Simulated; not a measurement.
Run report: Al₄P, single-point calculation

The run: single-point calculation of Al₄P (I4/mmm, 5 atoms in the cell). Method and program: DFT, PBE, plane waves, PAW.

The structure was made by a generator, so it may or may not be a known phase. The run did not end well.

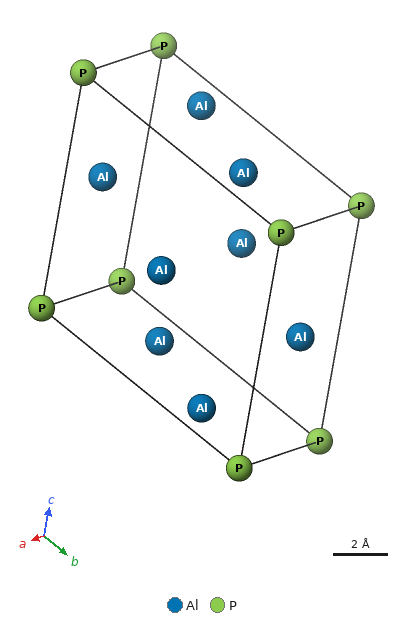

*The structure (ball-and-stick view of the cell of the calculation, seen slightly off an axis).*

### The input
```yaml
crystal:
  lattice:
    - [-4.75124983, 4.75124983, 7.01646597]
    - [4.75124983, -4.75124983, 7.01646597]
    - [4.75124983, 4.75124983, -7.01646597]
  atoms:
    - { symbol: Al, position: [0.3208838235, 0.3208838235, 0.0] }
    - { symbol: Al, position: [0.6791161765, 0.6791161765, 0.0] }
    - { symbol: Al, position: [0.5, 0.0, 0.5] }
    - { symbol: Al, position: [0.0, 0.5, 0.5] }
    - { symbol: P, position: [0.0, 0.0, 0.0] }
basis:
  ecutwfc: 420
kpoints:
  mp_grid: { grid: [10, 10, 10] }
hamiltonian:
  xc: pbe
scf:
  occupations: { method: gaussian, width: 0.1 }
  max_iter: 50
output:
  forces: true
  eigenvalues: true
  stress: true
```

Launch command:
```bash
dft run input.yaml --threads 1 --pin off --max-ram 2560MiB --backend cpu --events-out ev --progress --plain --runs-dir out
```

### Log
```
Engine: dft, aarch64-unknown-linux-gnu
Pseudopotentials: kind: paw
Pseudopotential: Al, paw, valence charge 3, recommended cutoff 420 eV (normal), Al.paw
Pseudopotential: P, paw, valence charge 5, recommended cutoff 420 eV (normal), P.paw
Functional definition: PBE
  parameter kappa = 0.804
  parameter beta = 0.06672455060314922
  exchange = pbe_x(kappa = kappa, mu = beta*pi^2/3)
  correlation = pbe_c(beta = beta)
Crystal: 5 atoms, lattice volume = 633.569 Å³
Basis set: ecut = 420 eV, 12415 PW (Γ), exchange–correlation on 144×144×144 points (8 copies of the dense FFT grid, shifted against one another)
Bands: 14, of which v1, the nominal top of the filled ones, is band 9 counted from 1 (8 counted from 0)
Symmetry: 16 space group operations
Space group: I4/mmm (ITA 139), of the structure as read, at distance tolerance 8.6e-5 Å
k-points: 102 of 1000
Non-local potential: Al, projectors of the file, l = 0: 2, l = 1: 2, l = 2: 1
Non-local potential: P, projectors of the file, l = 0: 2, l = 1: 2, l = 2: 2
PAW form: soft (Blöchl's): semilocal exchange-correlation on the pseudo side does not see the compensation charge
PAW one-centre angular grid: Al, 110 points (default); XC on 64 Gauss nodes
PAW one-centre angular grid: P, 110 points (default); XC on 64 Gauss nodes
Initial density: superposition of atomic densities (neutral atoms: chi_scale 0, normalization atom), corrected by the library's trained network
Initial wavefunctions: pseudopotential atomic-orbital guess
Functional: x = pbe(κ = 0.804, μ = 0.2195149727645171), c = pbe(β = 0.06672455060314922)
SCF iter   1: F=—  HF=-2891.198522 eV  |F-HF|=—  |Δ(HF+E_count)|=         —  Δρ=1.67e-2  dr2=1.17e1  ethr=1.77e-3  ⟨swp⟩=5.8  Hψ=7162  notcnv=0
preconditioner: auto → LDOS  [metal: Δε(μ)=0.001 eV  Ē_g=3.176 eV  σ=0.100 eV  W_gap=0.01  n_scr=26 (ndim 8)  ℏωp=5.7 eV  f_vac=0.148  D(μ)=13.59/eV (n_scr^D=64)  β→1.0]
SCF iter   2: F=—  HF=-2894.039596 eV  |F-HF|=—  |Δ(HF+E_count)|=    2.84e0  Δρ=3.23e-2  dr2=4.68e1  ethr=1.77e-3  ⟨swp⟩=7.7  Hψ=15904  notcnv=0  recentre
automatic band count: the SCF goes on with 19 bands, as 14 were too few: the levels above may hold too much charge
SCF iter   3: F=—  HF=-2890.265053 eV  |F-HF|=—  |Δ(HF+E_count)|=    3.77e0  Δρ=3.79e-3  dr2=7.25e-1  ethr=1.77e-3  ⟨swp⟩=3.4  Hψ=5454  notcnv=0  defer=137
SCF iter   4: F=—  HF=-2890.233127 eV  |F-HF|=—  |Δ(HF+E_count)|=   3.19e-2  Δρ=3.55e-3  dr2=3.04e-1  ethr=1.77e-3  ⟨swp⟩=1.2  Hψ=2790  notcnv=0  defer=119
SCF iter   5: F=—  HF=-2890.294823 eV  |F-HF|=—  |Δ(HF+E_count)|=   6.17e-2  Δρ=6.66e-3  dr2=1.67e0  ethr=1.77e-3  ⟨swp⟩=2.2  Hψ=2149  notcnv=0  defer=120  recentre
SCF iter   6: F=—  HF=-2890.256646 eV  |F-HF|=—  |Δ(HF+E_count)|=   3.82e-2  Δρ=4.75e-3  dr2=8.94e-1  ethr=1.77e-3  ⟨swp⟩=1.0  Hψ=2531  notcnv=0  defer=121
SCF iter   7: F=—  HF=-2890.230680 eV  |F-HF|=—  |Δ(HF+E_count)|=   2.60e-2  Δρ=7.24e-4  dr2=2.22e-2  ethr=1.77e-3  ⟨swp⟩=1.1  Hψ=1837  notcnv=0  defer=122
SCF iter   8: F=—  HF=-2890.230709 eV  |F-HF|=—  |Δ(HF+E_count)|=   2.85e-5  Δρ=2.02e-4  dr2=6.37e-4  ethr=1.31e-4  ⟨swp⟩=1.6  Hψ=2053  notcnv=0  defer=177
```

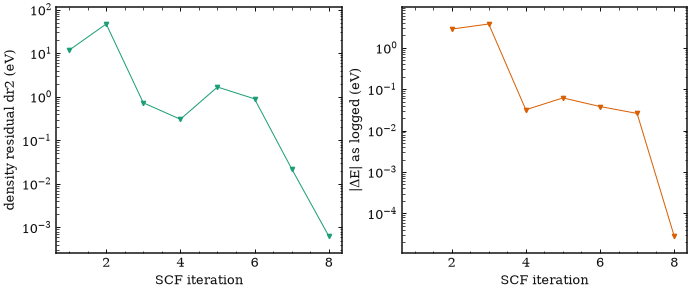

*Convergence of the self-consistent field: density residual dr2 and size of the energy change against the SCF iteration.*

The run ended after 8 iterations.

### Outcome

```csv
quantity,value
outcome,stopped at the time limit
space group (tolerance 0.01 Å),I4/mmm (139)
hardware,"1 thread of Arm Neoverse V2, 24 GiB of memory available, shared host"
wall time,45 s
peak memory,1.3 GiB
```

A setting was made wrong on purpose: a lattice typed in bohr (`crystal.lattice`). Numbers in bohr are read as ångström, so the cell is 1.89 times too large and the atoms hardly bond. The run was cut off by its time limit, so the output is incomplete.
